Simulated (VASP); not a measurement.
# The band structure of Al(100)

Al(100) as a slab 16 Å thick, with a = 2.864 Å in the plane. The bands below were taken from a PBE calculation by VASP (a plane-wave cutoff of 300 eV and 18 × 18 × 1 k-points). Dots are the computed points. Zero is the Fermi level.

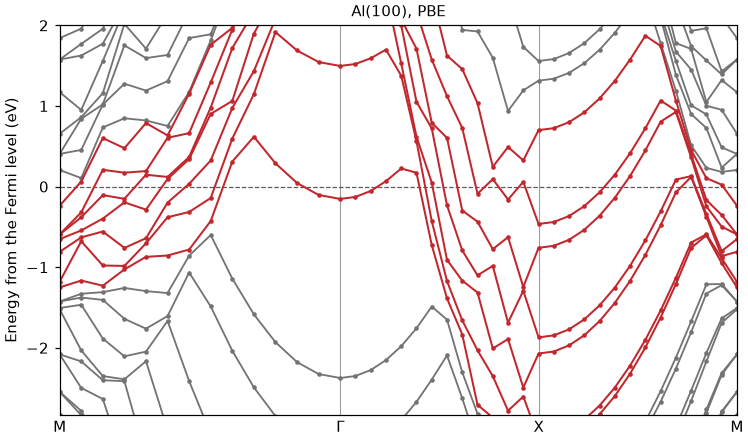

Seven bands cross the Fermi level on these lines, so there is no gap. The lowest of them runs from −3.52 eV between X and Γ (about 8 % of the way from X) to 0.62 eV between Γ and M (about 31 % of the way from Γ). Another, higher up, runs from −3.12 eV at X to 1.92 eV between Γ and M (about 23 % of the way from Γ).

Run time: 77 s on 4 MPI ranks of AMD EPYC 7R43 (Zen 3), shared host (VASP, SCF, bands and DOS, PBE, Al, 9 atoms, k-mesh 18×18×1, cutoff 300 eV).
